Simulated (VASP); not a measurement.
## Potential calculation of GaN

The run: potential calculation of GaN (P6₃mc, 4 atoms in the cell). Method and program: Kohn-Sham DFT of a periodic cell, PBE, VASP PAW PBE potentials, recommended, no spin polarisation (VASP 6.6.1).

The structure was built on a prototype by a generator; it need not be a known phase.

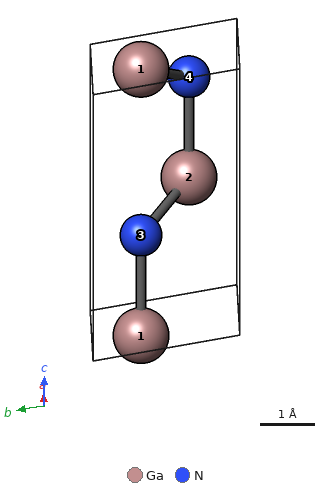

**Figure 1.** The input geometry (ball-and-stick view of the cell of the calculation, seen at an oblique angle; atoms are numbered from 1 in the order of the input). Near neighbours in the crystal (not all of them lie inside the picture): Ga has 4 N at 1.97 to 1.98 Å; N has 4 Ga at 1.97 to 1.98 Å.

## INCAR
```
SYSTEM = GaN
ALGO     = Normal         ! electronic algorithm
EDIFF    = 1E-6           ! SCF threshold, eV
ENCUT    = 700            ! plane-wave cutoff, eV
GGA      = PE             ! functional
ISIF     = 2              ! what is computed and relaxed
ISMEAR   = 0              ! smearing method
LASPH    = .True.         ! aspherical terms in the spheres
LCHARG   = .True.         ! write CHGCAR
LREAL    = .False.        ! projectors in reciprocal space
LVHAR    = .True.       
LWAVE    = .False.        ! write WAVECAR
NELM     = 60             ! most SCF steps
PREC     = Accurate       ! precision mode
SIGMA    = 0.02           ! smearing width, eV
```

## KPOINTS
```
k-points
0
Gamma
  10 10 6
  0 0 0
```

## POSCAR
```
GaN                                     
1.0
    3.2184790983      0.0000000000      0.0000000000
   -1.6092395492      2.7872846627     -0.0000000000
   -0.0000000000     -0.0000000000      5.2419138995
  Ga              N             
     2     2
Direct
     0.3333333300000021    0.6666666699999979    0.0000762416449194
     0.6666666699999979    0.3333333300000021    0.5000762416449194
     0.3333333300000021    0.6666666699999979    0.3769237583550830
     0.6666666699999979    0.3333333300000021    0.8769237583550831
```

Command:
```bash
cat potpaw_PBE.64/Ga_d/POTCAR potpaw_PBE.64/N/POTCAR > POTCAR
mpirun -np 1 vasp_std > vasp.out
```

## OSZICAR
```
N       E                     dE             d eps       ncg     rms          rms(c)
DAV:   1     0.311881796219E+03    0.31188E+03   -0.21862E+04  2540   0.361E+03
DAV:   2     0.133972703296E+02   -0.29848E+03   -0.28969E+03  2738   0.602E+02
DAV:   3    -0.264395907958E+02   -0.39837E+02   -0.39339E+02  2860   0.175E+02
DAV:   4    -0.282413120843E+02   -0.18017E+01   -0.17960E+01  3448   0.390E+01
DAV:   5    -0.282689310755E+02   -0.27619E-01   -0.27609E-01  2752   0.447E+00    0.108E+01
DAV:   6    -0.242239639051E+02    0.40450E+01   -0.15321E+01  4406   0.581E+01    0.301E+00
DAV:   7    -0.243580163293E+02   -0.13405E+00   -0.18097E+00  2688   0.131E+01    0.267E+00
DAV:   8    -0.243631537274E+02   -0.51374E-02   -0.32383E-01  4006   0.898E+00    0.950E-01
DAV:   9    -0.243366695056E+02    0.26484E-01   -0.13440E-01  4416   0.619E+00    0.351E-01
DAV:  10    -0.243377711158E+02   -0.11016E-02   -0.71132E-03  2836   0.966E-01    0.173E-01
DAV:  11    -0.243377272537E+02    0.43862E-04   -0.14546E-03  3722   0.708E-01    0.300E-02
DAV:  12    -0.243377375533E+02   -0.10300E-04   -0.20386E-04  2794   0.120E-01    0.127E-02
DAV:  13    -0.243377391747E+02   -0.16214E-05   -0.25004E-05  3350   0.118E-01    0.371E-03
DAV:  14    -0.243377394372E+02   -0.26248E-06   -0.30423E-06  2574   0.308E-02
   1 F= -.24337739E+02 E0= -.24337739E+02  d E =-.152571E-17
```

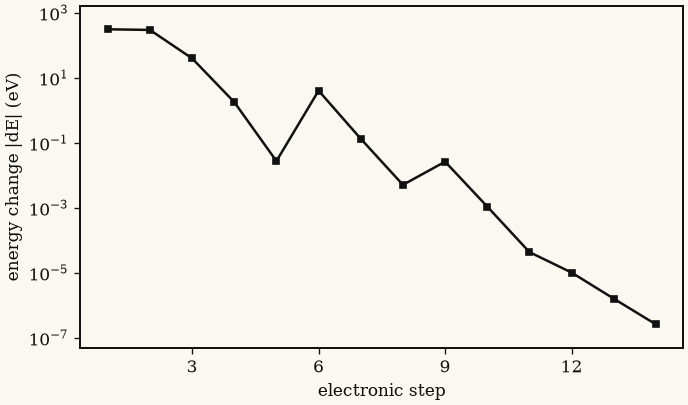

**Figure 2.** Convergence of the self-consistent field: energy change |dE| against the electronic step. It takes 14 electronic steps. The density is held fixed in the first few steps, and dE rises again when its update begins.

## Parts of OUTCAR
```
SYSTEM = GaN
   EDIFF = 1E-6
   ENCUT = 700
   GGA = PE
   ISIF = 2
   ISMEAR = 0
   LASPH = .True.
   LREAL = .False.
   NELM = 60
   PREC = Accurate

 ion  position               nearest neighbor table
   1  0.333  0.667  0.000-   4 1.97   4 1.97   4 1.97   3 1.98
   2  0.667  0.333  0.500-   3 1.97   3 1.97   3 1.97   4 1.98
   3  0.333  0.667  0.377-   2 1.97   2 1.97   2 1.97   1 1.98
   4  0.667  0.333  0.877-   1 1.97   1 1.97   1 1.97   2 1.98

  LATTYP: Found a hexagonal cell.
 ALAT       =     3.2184790983
 C/A-ratio  =     1.6286928513

  Lattice vectors:

 A1 = (   3.2184790983,   0.0000000000,   0.0000000000)
 A2 = (  -1.6092395492,   2.7872846627,   0.0000000000)
 A3 = (   0.0000000000,   0.0000000000,   5.2419138995)

Analysis of symmetry for initial positions (statically):
=====================================================================
 Subroutine PRICEL returns:
 Original cell was already a primitive cell.

 Routine SETGRP: Setting up the symmetry group for a
 hexagonal supercell.

 Subroutine GETGRP returns: Found 12 space group operations
 (whereof  6 operations were pure point group operations)
 out of a pool of 24 trial point group operations.

The static configuration has the point symmetry C_3v.
 The point group associated with its full space group is C_6v.

Analysis of symmetry for dynamics (positions and initial velocities):
=====================================================================
 Subroutine PRICEL returns:
 Original cell was already a primitive cell.

 Routine SETGRP: Setting up the symmetry group for a
 hexagonal supercell.

 Subroutine GETGRP returns: Found 12 space group operations
 (whereof  6 operations were pure point group operations)
 out of a pool of 24 trial point group operations.

The dynamic configuration has the point symmetry C_3v.
 The point group associated with its full space group is C_6v.

 Subroutine INISYM returns: Found 12 space group operations
 (whereof  6 operations are pure point group operations),
 and found     1 'primitive' translations

----------------------------------------------------------------------------------------

                                     Primitive cell

  volume of cell :      47.0243

  direct lattice vectors                    reciprocal lattice vectors
     3.218479098  0.000000000  0.000000000     0.310705762  0.179386055  0.000000000
    -1.609239549  2.787284663  0.000000000     0.000000000  0.358772110  0.000000000
     0.000000000  0.000000000  5.241913900     0.000000000  0.000000000  0.190770016

  length of vectors
     3.218479098  3.218479100  5.241913900     0.358772110  0.358772110  0.190770016

  position of ions in fractional coordinates (direct lattice)
     0.333333330  0.666666670  0.000076242
     0.666666670  0.333333330  0.500076242
     0.333333330  0.666666670  0.376923758
     0.666666670  0.333333330  0.876923758

  ion indices of the primitive-cell ions
   primitive index   ion index
                 1           1
                 2           2
                 3           3
                 4           4

----------------------------------------------------------------------------------------

 KPOINTS: k-points

Automatic generation of k-mesh.
 Grid dimensions read from file:
 generate k-points for:   10   10    6

 Generating k-lattice:

  Cartesian coordinates                     Fractional coordinates (reciprocal lattice)
     0.031070576  0.017938606  0.000000000     0.100000000  0.000000000  0.000000000
     0.000000000  0.035877211  0.000000000     0.000000000  0.100000000  0.000000000
     0.000000000  0.000000000  0.031795003     0.000000000  0.000000000  0.166666667

  Length of vectors
     0.035877211  0.035877211  0.031795003

  Shift w.r.t. Gamma in fractional coordinates (k-lattice)
     0.000000000  0.000000000  0.000000000

 Subroutine IBZKPT returns following result:
 ===========================================

 Found     56 irreducible k-points:

 Following reciprocal coordinates:
            Coordinates               Weight
  0.000000  0.000000  0.000000      1.000000
  0.100000 -0.000000  0.000000      6.000000
  0.200000 -0.000000  0.000000      6.000000
  0.300000  0.000000  0.000000      6.000000
  0.400000  0.000000  0.000000      6.000000
  0.500000  0.000000  0.000000      3.000000
  0.100000  0.100000  0.000000      6.000000
  0.200000  0.100000  0.000000     12.000000
  0.300000  0.100000  0.000000     12.000000
  0.400000  0.100000  0.000000     12.000000
  0.200000  0.200000  0.000000      6.000000
  0.300000  0.200000  0.000000     12.000000
  0.400000  0.200000  0.000000      6.000000
  0.300000  0.300000  0.000000      6.000000
  0.000000  0.000000  0.166667      2.000000
  0.100000 -0.000000  0.166667     12.000000
  0.200000 -0.000000  0.166667     12.000000
  0.300000  0.000000  0.166667     12.000000
  0.400000  0.000000  0.166667     12.000000
  0.500000  0.000000  0.166667      6.000000
  0.100000  0.100000  0.166667     12.000000
  0.200000  0.100000  0.166667     24.000000
  0.300000  0.100000  0.166667     24.000000
  0.400000  0.100000  0.166667     24.000000
 [... further k-points ...]
   k-points           NKPTS =     56   k-points in BZ     NKDIM =     56   number of bands    NBANDS=     22
   number of dos      NEDOS =    301   number of ions     NIONS =      4
   total plane-waves  NPLWV =  37632
   dimension x,y,z NGX =    28 NGY =   28 NGZ =   48
   dimension x,y,z NGXF=    56 NGYF=   56 NGZF=   96
   ions per type =               2   2
   NGX,Y,Z   is equivalent  to a cutoff of  14.46, 14.46, 15.22 a.u.
   NGXF,Y,Z  is equivalent  to a cutoff of  28.93, 28.93, 30.45 a.u.
 SYSTEM =  GaN
   PREC   = accura    normal or accurate (medium, high low for compatibility)
   ISTART =      0    job   : 0-new  1-cont  2-samecut
   ICHARG =      2    charge: 1-file 2-atom 10-const
   ISPIN  =      1    spin polarized calculation?
   LNONCOLLINEAR =      F non collinear calculations
   LSORBIT =      F    spin-orbit coupling
   LASPH  =      T    aspherical Exc in radial PAW
   ENCUT  =  700.0 eV  51.45 Ry    7.17 a.u.   6.94  6.94 11.31*2*pi/ulx,y,z
   NELM   =     60;   NELMIN=  2; NELMDL= -5     # of ELM steps
   EDIFF  = 0.1E-05   stopping-criterion for ELM
   LREAL  =      F    real-space projection
   EDIFFG = 0.1E-04   stopping-criterion for IOM
   NSW    =      0    number of steps for IOM
   IBRION =     -1    ionic relax: 0-MD 1-quasi-New 2-CG
   NFREE  =      0    steps in history (QN), initial steepest desc. (CG)
   ISIF   =      2    stress and relaxation
   ISYM   =      2    0-nonsym 1-usesym 2-fastsym
   POTIM  = 0.5000    time-step for ionic-motion
   TEBEG  =    0.0;   TEEND  =   0.0 temperature during run
   PSTRESS=    0.0 pullay stress
   NELECT =      36.0000    total number of electrons
   NUPDOWN=      -1.0000    fix difference up-down
   EMIN   =  10.00;   EMAX   =-10.00  energy-range for DOS
   EFERMI =   0.00;   METHOD = LEGACY
   ISMEAR =     0;   SIGMA  =   0.02  broadening in eV -4-tet -1-fermi 0-gaus
   EFERMI_NEDOS =   21; number of points for ismear=-14 and -15
   IALGO  =     38    algorithm
   IMIX   =      4    mixing-type and parameters
     AMIX     =   0.40;   BMIX     =  1.00
     AMIX_MAG =   1.60;   BMIX_MAG =  1.00
  volume/ion in A,a.u.               =      11.76        79.33
  Fermi-wavevector in a.u.,A,eV,Ry     =   1.497620  2.830092 30.516049  2.242866
  Thomas-Fermi vector in A             =   2.609485
   LORBIT       =      0    0 simple, 1 ext, 2 COOP (PROOUT), +10 PAW based schemes
   GGA     = PE    functional components
   LHFCALC =     F    Hartree Fock is set to
   AEXX    =    0.0000 exact exchange contribution
   IVDW    =     0    specifies the selected vdW correction
   LEPSILON=     F    determine dielectric tensor
   LRPA    =     F    only Hartree local field effects (RPA)
 non-spin polarized calculation
 Gauss-broadening in eV      SIGMA  =   0.02
  energy-cutoff  :      700.00
  volume of cell :       47.02
 maximum number of plane-waves:      1991
 NGX is ok and might be reduce to    28
   NGX = 13   NGY = 13   NGZ = 23

 number of electron      36.0000000 magnetization

 Free energy of the ion-electron system (eV)
  ---------------------------------------------------
  ext. energy  EPLUGINS =         0.00000000
  ---------------------------------------------------
  free energy    TOTEN  =       -24.33773944 eV

  energy without entropy =      -24.33773944  energy(sigma->0) =      -24.33773944

 E-fermi :   5.1212     XC(G=0): -11.5163     alpha+bet :-13.0236

 val. band max:        5.0101359753   @ k =   0.0000   0.0000   0.0000
 cond. band min:       6.7294680685   @ k =   0.0000   0.0000   0.0000
 fundamental gap:      1.7193320931
 Fermi energy:         5.1211958469

 k-point     1 :       0.0000    0.0000    0.0000
  band No.  band energies     occupation
      1     -10.7265      2.00000
      2      -9.9027      2.00000
      3      -8.4100      2.00000
      4      -8.3959      2.00000
      5      -8.3959      2.00000
      6      -8.3401      2.00000
      7      -8.3401      2.00000
      8      -8.1655      2.00000
      9      -8.1655      2.00000
     10      -8.0754      2.00000
     11      -8.0754      2.00000
     12      -6.8377      2.00000
     13      -1.8509      2.00000
     14       4.0132      2.00000
     15       4.0132      2.00000
     16       4.9766      2.00000
     17       5.0101      2.00000
     18       5.0101      2.00000
     19       6.7295      0.00000
     20       9.0742      0.00000
     21      14.0390      0.00000
     22      14.7378      0.00000

 k-point     2 :       0.1000   -0.0000    0.0000
  band No.  band energies     occupation
      1     -10.6348      2.00000
      2      -9.8805      2.00000
      3      -8.4008      2.00000
      4      -8.3828      2.00000
      5      -8.3624      2.00000
      6      -8.3291      2.00000
      7      -8.3222      2.00000
      8      -8.1730      2.00000
      9      -8.1663      2.00000
     10      -8.0900      2.00000
     11      -8.0733      2.00000
     12      -6.7706      2.00000
     13      -1.7135      2.00000
     14       3.3073      2.00000
     15       3.8157      2.00000
     16       4.1580      2.00000
     17       4.8822      2.00000
     18       4.9236      2.00000
     19       7.5137      0.00000
     20       9.6707      0.00000
     21      13.7507      0.00000
     22      14.1343      0.00000

 k-point     3 :       0.2000   -0.0000    0.0000
  band No.  band energies     occupation
      1     -10.3999      2.00000
      2      -9.8311      2.00000
      3      -8.3719      2.00000
      4      -8.3542      2.00000
      5      -8.3029      2.00000
      6      -8.2753      2.00000
      7      -8.2358      2.00000
      8      -8.1916      2.00000
      9      -8.1607      2.00000
     10      -8.1120      2.00000
     11      -8.0684      2.00000
     12      -6.5885      2.00000
     13      -1.3285      2.00000
     14       1.8574      2.00000
     15       2.8245      2.00000
     16       3.3559      2.00000
     17       4.5751      2.00000
     18       4.6820      2.00000
     19       8.6332      0.00000
     20      10.6055      0.00000
     21      12.6984      0.00000
     22      13.6284      0.00000

 k-point     4 :       0.3000    0.0000    0.0000
  band No.  band energies     occupation
      1     -10.1368      2.00000
      2      -9.7868      2.00000
      3      -8.3498      2.00000
      4      -8.3335      2.00000
      5      -8.2610      2.00000
      6      -8.2185      2.00000
      7      -8.2023      2.00000
      8      -8.1680      2.00000
      9      -8.1353      2.00000
     10      -8.0621      2.00000
     11      -7.8855      2.00000
     12      -6.3631      2.00000
     13      -0.8625      2.00000
     14       0.5276      2.00000
     15       1.5310      2.00000
     16       2.8614      2.00000
     17       4.0298      2.00000
     18       4.3784      2.00000
     19       9.5229      0.00000
     20      10.6890      0.00000
     21      11.8979      0.00000
     22      13.2720      0.00000

 k-point     5 :       0.4000    0.0000    0.0000
  band No.  band energies     occupation
      1      -9.9640      2.00000
      2      -9.7635      2.00000
      3      -8.3460      2.00000
      4      -8.3282      2.00000
      5      -8.2443      2.00000
      6      -8.1966      2.00000
      7      -8.1759      2.00000
      8      -8.1644      2.00000
      9      -8.0995      2.00000
     10      -8.0548      2.00000
     11      -7.3531      2.00000
     12      -6.2741      2.00000
     13      -1.0479      2.00000
     14       0.1198      2.00000
     15       0.7576      2.00000
     16       2.5009      2.00000
     17       3.3242      2.00000
     18       4.1373      2.00000
     19       9.9488      0.00000
     20      10.4356      0.00000
     21      11.2407      0.00000
     22      13.2854      0.00000

 [... the levels of 18 k-points are left out ...]

 k-point    24 :       0.4000    0.1000    0.1667
  band No.  band energies     occupation
      1      -9.8829      2.00000
      2      -9.7572      2.00000
      3      -8.3488      2.00000
      4      -8.3214      2.00000
      5      -8.2432      2.00000
      6      -8.2076      2.00000
      7      -8.1785      2.00000
      8      -8.1333      2.00000
      9      -8.0928      2.00000
     10      -8.0686      2.00000
     11      -6.9841      2.00000
     12      -6.3652      2.00000
     13      -1.2877      2.00000
     14      -0.3188      2.00000
     15       1.3090      2.00000
     16       2.1324      2.00000
     17       3.2319      2.00000
     18       3.5707      2.00000
     19       9.9164      0.00000
     20      10.6995      0.00000
     21      11.8570      0.00000
     22      12.9492      0.00000

 [... further k-points ...]

------------------------ aborting loop because EDIFF is reached ----------------------------------------

  FORCE on cell =-STRESS in cart. coord.  units (eV):
  Direction    XX          YY          ZZ          XY          YZ          ZX
  --------------------------------------------------------------------------------------
  -------------------------------------------------------------------------------------
  Total       -0.0116233     -0.0116233      0.0091388      0.0000000      0.0000000      0.0000000
  in kB       -0.3960215     -0.3960215      0.3113699      0.0000000      0.0000000      0.0000000
  external PRESSURE =      -0.1602244 kB  Pullay stress =       0.0000000 kB

 VOLUME and BASIS-vectors are now :
 -----------------------------------------------------------------------------
  energy-cutoff  :      700.00
  volume of cell :       47.02
      direct lattice vectors                 reciprocal lattice vectors
     3.218479098  0.000000000  0.000000000     0.310705762  0.179386055  0.000000000
    -1.609239549  2.787284663  0.000000000     0.000000000  0.358772110  0.000000000
     0.000000000  0.000000000  5.241913900     0.000000000  0.000000000  0.190770016

 POSITION                                       TOTAL-FORCE (eV/Angst)
 -----------------------------------------------------------------------------------
     -0.00000      1.85819      0.00040        -0.000000      0.000000      0.004458
      1.60924      0.92909      2.62136        -0.000000     -0.000000      0.004458
     -0.00000      1.85819      1.97580        -0.000000     -0.000000     -0.004458
      1.60924      0.92909      4.59676         0.000000      0.000000     -0.004458
 -----------------------------------------------------------------------------------
    total drift:                               -0.000010      0.000007      0.000097

  FREE ENERGIE OF THE ION-ELECTRON SYSTEM (eV)
  ---------------------------------------------------
  free  energy   TOTEN  =       -24.3377394372 eV

  energy  without entropy=      -24.3377394372  energy(sigma->0) =      -24.33773944
```

## CONTCAR
```
GaN
   1.00000000000000
     3.2184790983000000    0.0000000000000000    0.0000000000000000
    -1.6092395492000000    2.7872846626999999    0.0000000000000000
     0.0000000000000000    0.0000000000000000    5.2419138995000001
  Ga              N
     2     2
Direct
     0.3333333300000021    0.6666666699999979    0.0000762416449192
     0.6666666699999979    0.3333333300000021    0.5000762416449192
     0.3333333300000021    0.6666666699999979    0.3769237583550833
     0.6666666699999979    0.3333333300000021    0.8769237583550833

  0.00000000E+00  0.00000000E+00  0.00000000E+00
  0.00000000E+00  0.00000000E+00  0.00000000E+00
  0.00000000E+00  0.00000000E+00  0.00000000E+00
  0.00000000E+00  0.00000000E+00  0.00000000E+00
```

## Results in brief

```json
{"quantity": "outcome", "value": "converged"}
{"quantity": "space group (tolerance 0.01 Å)", "value": "P6₃mc (186)"}
{"quantity": "electrons treated", "value": "36"}
{"quantity": "free energy", "value": "−24.3377 eV"}
{"quantity": "Fermi energy of the self-consistent step", "value": "5.121 eV"}
{"quantity": "gap on the k-point mesh", "value": "1.72 eV"}
{"quantity": "pressure", "value": "−0.02 GPa"}
{"quantity": "largest force (length of the vector)", "value": "0.004 eV/Å"}
{"quantity": "hardware", "value": "1 thread of Intel Xeon (Granite Rapids), 64 GiB of memory available, shared host"}
{"quantity": "wall time", "value": "53 s"}
{"quantity": "peak memory", "value": "0.23 GiB"}
```
